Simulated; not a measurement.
# Na + HF (NaHF) radical: an exchange reaction of three atoms

Aim: map the energy of Na + HF (the system Na + FH), spin multiplicity 2 over two coordinates, and find its wells, ridges and stiffness.

Method: UKS PBE0-D4/aug-cc-pVTZ; program: unnamed code.

## Step 1: Reference run: HF, relaxed

input.yaml reads:

```yaml
crystal:
  periodic: [false, false, false]
  atoms:
    - { symbol: H, position_ang: [0.0, 0.0, 0.0] }
    - { symbol: F, position_ang: [0.91, 0.0, 0.0] }
basis:
  gaussian: { orbitals: aug-cc-pVTZ }
hamiltonian:
  xc: pbe0
  dispersion: d4
output:
  forces: true
relax:
  f_tol: 0.003
  max_steps: 120
```

Started as:

```
$ dft run input.yaml --threads 1 --pin off --max-ram 2560MiB --backend cpu --events-out ev --progress --plain --runs-dir out
```

The program printed, cut to the lines that bear on the results:

```text
Warning: RAYON_NUM_THREADS=1 ignored (pool sized by the plan → 1); use --threads N
[...]
Functional definition: PBE0
[...]
275 factors; their error is unknown
[...]
mean field -2731.77398932 eV, -100.3908424445 hartree, gradient 7.7e-5 eV, S^2 0.000000; 0 other end points of the search recorded, 0 dependent functions left out
[...]
reference -2731.77401319 eV, -100.3908433219 hartree; 5, 5 occupied and 64, 64 virtual orbitals, 275 factors
relax step   1: F+E_penalty+E_count = -2731.77549931 eV  Δ(F+E_penalty+E_count) = +0.000e0 eV  max|allowed force component| = 6.075e-1 eV/Å  Δτ_max = 0.0000 Å  (22 SCF iters, accepted)
[...]
relax step   2: F+E_penalty+E_count = -2731.77830407 eV  Δ(F+E_penalty+E_count) = -2.805e-3 eV  max|allowed force component| = 1.142e-1 eV/Å  Δτ_max = 0.0039 Å  (26 SCF iters, accepted)
[...]
relax step   3: F+E_penalty+E_count = -2731.77841086 eV  Δ(F+E_penalty+E_count) = -1.068e-4 eV  max|allowed force component| = 2.781e-3 eV/Å  Δτ_max = 0.0009 Å  (26 SCF iters, accepted)
275 factors; their error is unknown
[...]
mean field -2731.77689770 eV, -100.3909493255 hartree, gradient 2.1e-5 eV, S^2 0.000000; 1 other end points of the search recorded, 0 dependent functions left out
[...]
reference -2731.77692156 eV, -100.3909502025 hartree; 5, 5 occupied and 64, 64 virtual orbitals, 275 factors
Total energy: -2731.77843472 eV, -100.3910058101 hartree
Atom 0 at    -0.004826     0.000000     0.000000 Å, force    -0.002781    -0.000000     0.000000 eV/Å
Atom 1 at     0.914826    -0.000000    -0.000000 Å, force     0.002781     0.000000    -0.000000 eV/Å
Dipole moment:    -0.376396    -0.000000    -0.000000 e Å
```

Wall time 1.8 s (1 thread of Arm Neoverse V1, shared host); peak memory 0.088 GiB.

The steps of the relaxation:

```tsv
step	energy from step 1 (eV)	largest force component (eV/Å)
1	0.0000	0.6075
2	-0.0028	0.1142
3	-0.0029	0.0028
```

The bond:

```tsv
bond	before (Å)	after (Å)	change (Å)
H1–F2	0.910	0.920	+0.010
```

## Step 2: Setting up the map

First coordinate, distance Na1–H2: 13 values from 1.576 to 3.976 Å. Second coordinate, distance H2–F3: 13 values from 0.728 to 3.128 Å.

Nothing else is relaxed (the angle Na1–H2–F3 is fixed at 120 degrees). Energies count from Na far from the relaxed HF (each part in its own basis).

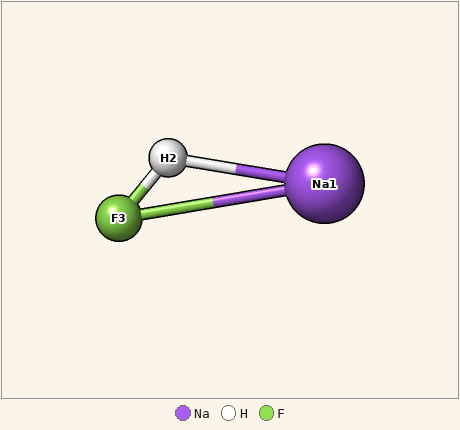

The geometry at distance Na1–H2 = 1.671 Å, distance H2–F3 = 0.823 Å.

Of the runs on the grid, 3 are shown in the steps below; the others differ only in the two coordinates.

## Step 3: The run at distance Na1–H2 = 1.671 Å, distance H2–F3 = 0.823 Å

input.yaml reads:

```yaml
crystal:
  periodic: [false, false, false]
  atoms:
    - { symbol: Na, position_ang: [-1.671, 0.0, 0.0] }
    - { symbol: H, position_ang: [0.0, 0.0, 0.0] }
    - { symbol: F, position_ang: [0.4115, 0.712739, 0.0] }
magnetization:
  spin_polarized: true
  initial_magnetization: 1
basis:
  gaussian: { orbitals: aug-cc-pVTZ }
hamiltonian:
  xc: pbe0
  dispersion: d4
output:
  forces: true
```

Started as:

```
$ dft run input.yaml --threads 1 --pin off --max-ram 2560MiB --backend cpu --events-out ev --progress --plain --runs-dir out
```

The program printed, cut to the lines that bear on the results:

```text
Warning: RAYON_NUM_THREADS=1 ignored (pool sized by the plan → 1); use --threads N
[...]
[... 1 set-up line as earlier in the session ...]
[...]
590 factors; their error is unknown
[...]
mean field -7143.81803182 eV, -262.5304704154 hartree, gradient 2.9e-5 eV, S^2 0.750101; 0 other end points of the search recorded, 0 dependent functions left out
[...]
reference -7143.81807385 eV, -262.5304719603 hartree; 11, 10 occupied and 108, 109 virtual orbitals, 590 factors
Total energy: -7143.83016577 eV, -262.5309163299 hartree
Atom 0 at    -1.671000     0.000000     0.000000 Å, force    -2.283225     0.054927    -0.000000 eV/Å
Atom 1 at     0.000000     0.000000     0.000000 Å, force    -2.244807    -8.120756     0.000000 eV/Å
Atom 2 at     0.411500     0.712739     0.000000 Å, force     4.528032     8.065829    -0.000000 eV/Å
Dipole moment:    -0.145940     0.136475    -0.000000 e Å
```

It took 4.1 s on 1 thread of Arm Neoverse V1, shared host; peak memory 0.19 GiB.

On the map this point reads 1.12 eV.

## Step 4: Grid point distance Na1–H2 = 2.551 Å, distance H2–F3 = 2.379 Å

input.yaml reads:

```yaml
crystal:
  periodic: [false, false, false]
  atoms:
    - { symbol: Na, position_ang: [-2.551, 0.0, 0.0] }
    - { symbol: H, position_ang: [0.0, 0.0, 0.0] }
    - { symbol: F, position_ang: [1.1895, 2.060274, 0.0] }
magnetization:
  spin_polarized: true
  initial_magnetization: 1
basis:
  gaussian: { orbitals: aug-cc-pVTZ }
hamiltonian:
  xc: pbe0
  dispersion: d4
output:
  forces: true
```

Started as:

```
$ dft run input.yaml --threads 1 --pin off --max-ram 2560MiB --backend cpu --events-out ev --progress --plain --runs-dir out
```

The program printed, cut to the lines that bear on the results:

```text
Warning: RAYON_NUM_THREADS=1 ignored (pool sized by the plan → 1); use --threads N
[...]
[... 1 set-up line as earlier in the session ...]
[...]
590 factors; their error is unknown
[...]
mean field -7141.42271839 eV, -262.4424442705 hartree, gradient 3.3e-6 eV, S^2 0.771408; 4 other end points of the search recorded, 0 dependent functions left out
[...]
reference -7141.42276343 eV, -262.4424459258 hartree; 11, 10 occupied and 108, 109 virtual orbitals, 590 factors
Total energy: -7141.46341741 eV, -262.4439399319 hartree
Atom 0 at    -2.551000     0.000000     0.000000 Å, force     1.003057     0.176943    -0.000000 eV/Å
Atom 1 at     0.000000     0.000000     0.000000 Å, force    -0.384381     0.515164     0.000000 eV/Å
Atom 2 at     1.189500     2.060274     0.000000 Å, force    -0.618677    -0.692107    -0.000000 eV/Å
Dipole moment:    -2.692485    -1.043997     0.000000 e Å
```

Run time: 7.6 s. Hardware: 1 thread of Arm Neoverse V1, shared host; peak memory 0.19 GiB.

On the map this point reads 3.49 eV.

## Step 5: Grid point distance Na1–H2 = 2.993 Å, distance H2–F3 = 0.962 Å

input.yaml reads:

```yaml
crystal:
  periodic: [false, false, false]
  atoms:
    - { symbol: Na, position_ang: [-2.993, 0.0, 0.0] }
    - { symbol: H, position_ang: [0.0, 0.0, 0.0] }
    - { symbol: F, position_ang: [0.481, 0.833116, 0.0] }
magnetization:
  spin_polarized: true
  initial_magnetization: 1
basis:
  gaussian: { orbitals: aug-cc-pVTZ }
hamiltonian:
  xc: pbe0
  dispersion: d4
output:
  forces: true
```

Started as:

```
$ dft run input.yaml --threads 1 --pin off --max-ram 2560MiB --backend cpu --events-out ev --progress --plain --runs-dir out
```

The program printed, cut to the lines that bear on the results:

```text
Warning: RAYON_NUM_THREADS=1 ignored (pool sized by the plan → 1); use --threads N
[...]
[... 1 set-up line as earlier in the session ...]
[...]
590 factors; their error is unknown
[...]
mean field -7144.95796667 eV, -262.5723622489 hartree, gradient 1.8e-5 eV, S^2 0.750059; 0 other end points of the search recorded, 0 dependent functions left out
[...]
reference -7144.95801335 eV, -262.5723639640 hartree; 11, 10 occupied and 108, 109 virtual orbitals, 590 factors
Total energy: -7144.98674534 eV, -262.5734198455 hartree
Atom 0 at    -2.993000     0.000000     0.000000 Å, force     0.010482     0.000659    -0.000000 eV/Å
Atom 1 at     0.000000     0.000000     0.000000 Å, force     0.837444     1.463888    -0.000000 eV/Å
Atom 2 at     0.481000     0.833116     0.000000 Å, force    -0.847926    -1.464547     0.000000 eV/Å
Dipole moment:    -0.513989    -0.139038    -0.000000 e Å
```

Run time: 4.4 s. Hardware: 1 thread of Arm Neoverse V1, shared host; peak memory 0.19 GiB.

Energy on the map's scale: −0.035 eV.

## Step 6: The map

168 points were computed, and 1 have no value (skipped by design, atoms too close, or no result). Energies in eV, from Na far from the relaxed HF (each part in its own basis):

| distance H2–F3 (Å) ↓, distance Na1–H2 (Å) → | 1.576 | 1.671 | 1.810 | 1.972 | 2.151 | 2.345 | 2.551 | 2.767 | 2.993 | 3.227 | 3.470 | 3.719 | 3.976 |
| --- | --- | --- | --- | --- | --- | --- | --- | --- | --- | --- | --- | --- | --- |
| 3.128 | 3.94 | 3.74 | 3.59 | 3.56 | 3.64 | 3.76 | 3.95 | 4.15 | 4.35 | 4.52 | 4.66 | 4.76 | 4.84 |
| 2.871 | 3.81 | 3.61 | 3.47 | 3.44 | 3.52 | 3.65 | 3.83 | 4.04 | 4.24 | 4.42 | 4.57 | 4.69 | 4.78 |
| 2.622 | 3.65 | 3.45 | 3.31 | 3.28 | 3.36 | 3.49 | 3.68 | 3.89 | 4.11 | 4.30 | 4.47 | 4.60 | 4.71 |
| 2.379 | 3.43 | 3.24 | 3.10 | 3.08 | 3.16 | 3.30 | 3.49 | 3.71 | 3.93 | 4.15 | 4.34 | 4.49 | 4.62 |
| 2.145 | 3.16 | 2.98 | 2.84 | 2.83 | 2.91 | 3.05 | 3.24 | 3.47 | 3.70 | 3.92 | 4.14 | 4.33 | 4.44 |
| 1.919 | 2.85 | 2.66 | 2.54 | 2.52 | 2.61 | 2.74 | 2.94 | 3.16 | 3.38 | 3.59 | 3.79 | 3.97 | 4.12 |
| 1.703 | 2.50 | 2.32 | 2.19 | 2.17 | 2.24 | 2.37 | 2.54 | 2.74 | 2.94 | 3.13 | 3.31 | 3.46 | 3.59 |
| 1.497 | 2.12 | 1.94 | 1.79 | 1.75 | 1.80 | – | 2.02 | 2.18 | 2.33 | 2.48 | 2.61 | 2.73 | 2.83 |
| 1.303 | 1.70 | 1.50 | 1.33 | 1.24 | 1.24 | 1.27 | 1.33 | 1.42 | 1.52 | 1.61 | 1.69 | 1.76 | 1.82 |
| 1.124 | 1.22 | 0.99 | 0.78 | 0.64 | 0.57 | 0.54 | 0.54 | 0.56 | 0.59 | 0.63 | 0.67 | 0.70 | 0.72 |
| 0.962 | 0.88 | 0.64 | 0.40 | 0.22 | 0.11 | 0.03 | −0.02 | −0.03 | −0.03 | −0.03 | −0.02 | −0.01 | 0.00 |
| 0.823 | 1.38 | 1.12 | 0.87 | 0.68 | 0.54 | 0.45 | 0.38 | 0.35 | 0.33 | 0.32 | 0.32 | 0.32 | 0.33 |
| 0.728 | 2.94 | 2.67 | 2.40 | 2.21 | 2.07 | 1.97 | 1.90 | 1.85 | 1.83 | 1.82 | 1.81 | 1.82 | 1.82 |

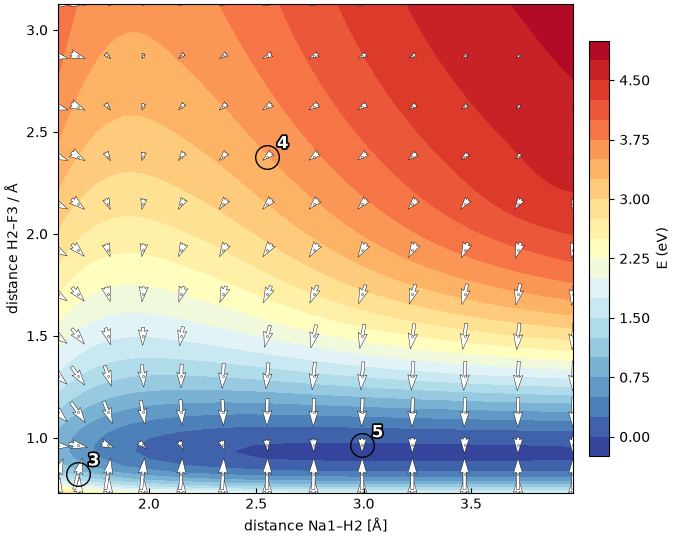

The map; numbers mark the steps of this session that print a point's run. Drawn: filled contours, dots at the grid points, arrows along the force (downhill), longer where it is stronger. Between grid points the surface is interpolated.

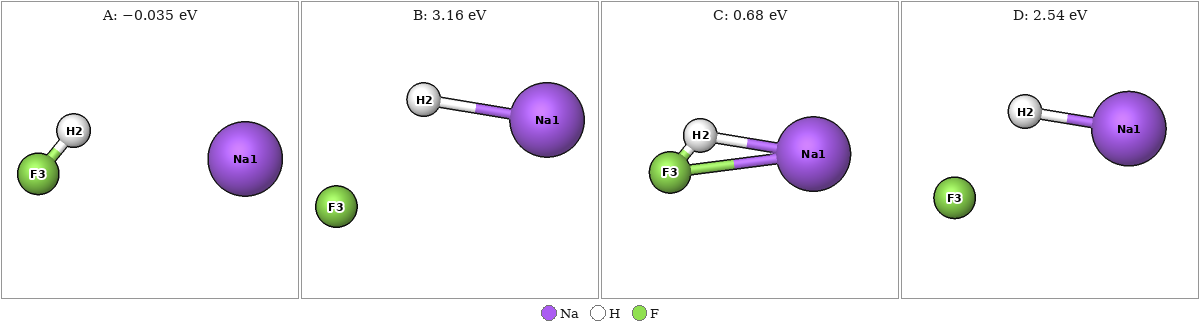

Structures on the grid, at one scale: A at distance Na1–H2 = 2.993 Å, distance H2–F3 = 0.962 Å; B at distance Na1–H2 = 2.151 Å, distance H2–F3 = 2.379 Å; C at distance Na1–H2 = 1.972 Å, distance H2–F3 = 0.823 Å; D at distance Na1–H2 = 1.810 Å, distance H2–F3 = 1.919 Å.

On the same grid, ⟨S²⟩ (ħ²):

```csv
"distance H2–F3 (Å) ↓, distance Na1–H2 (Å) →",1.576,1.671,1.810,1.972,2.151,2.345,2.551,2.767,2.993,3.227,3.470,3.719,3.976
3.128,0.77,0.77,0.77,0.77,0.78,0.78,0.80,0.83,0.89,0.97,1.05,1.12,1.17
2.871,0.77,0.77,0.77,0.77,0.77,0.78,0.79,0.82,0.86,0.94,1.02,1.09,1.14
2.622,0.77,0.77,0.77,0.77,0.77,0.77,0.78,0.80,0.83,0.89,0.97,1.04,1.10
2.379,0.77,0.77,0.77,0.77,0.77,0.77,0.77,0.78,0.79,0.83,0.90,0.97,1.04
2.145,0.76,0.76,0.76,0.76,0.76,0.76,0.76,0.76,0.76,0.77,0.77,0.78,1.00
1.919,0.76,0.76,0.76,0.76,0.76,0.76,0.76,0.76,0.76,0.76,0.76,0.76,0.82
1.703,0.76,0.76,0.76,0.76,0.75,0.75,0.75,0.75,0.75,0.75,0.75,0.75,0.76
1.497,0.75,0.75,0.75,0.75,0.75,–,0.75,0.75,0.75,0.75,0.75,0.75,0.75
1.303,0.75,0.75,0.75,0.75,0.75,0.75,0.75,0.75,0.75,0.75,0.75,0.75,0.75
1.124,0.75,0.75,0.75,0.75,0.75,0.75,0.75,0.75,0.75,0.75,0.75,0.75,0.75
0.962,0.75,0.75,0.75,0.75,0.75,0.75,0.75,0.75,0.75,0.75,0.75,0.75,0.75
0.823,0.75,0.75,0.75,0.75,0.75,0.75,0.75,0.75,0.75,0.75,0.75,0.75,0.75
0.728,0.75,0.75,0.75,0.75,0.75,0.75,0.75,0.75,0.75,0.75,0.75,0.75,0.75
```

## Step 7: What came out

| quantity | value |
| --- | --- |
| lowest point | distance Na1–H2 = 2.993 Å, distance H2–F3 = 0.962 Å, −0.035 eV |
| highest computed point (blank points may lie higher) | distance Na1–H2 = 3.976 Å, distance H2–F3 = 3.128 Å, 4.88 eV above the lowest |
| ⟨S²⟩ (ħ²) | 0.75 at distance Na1–H2 = 2.551 Å, distance H2–F3 = 0.728 Å to 1.17 at distance Na1–H2 = 3.976 Å, distance H2–F3 = 3.128 Å; 0.75 at the lowest point |
| time for the whole task | 19 min on 1 thread, shared host |

The lowest computed point is at distance Na1–H2 = 2.993 Å, distance H2–F3 = 0.962 Å, −0.035 eV from Na far from the relaxed HF (each part in its own basis). The highest computed point, distance Na1–H2 = 3.976 Å, distance H2–F3 = 3.128 Å, lies 4.88 eV above the lowest.
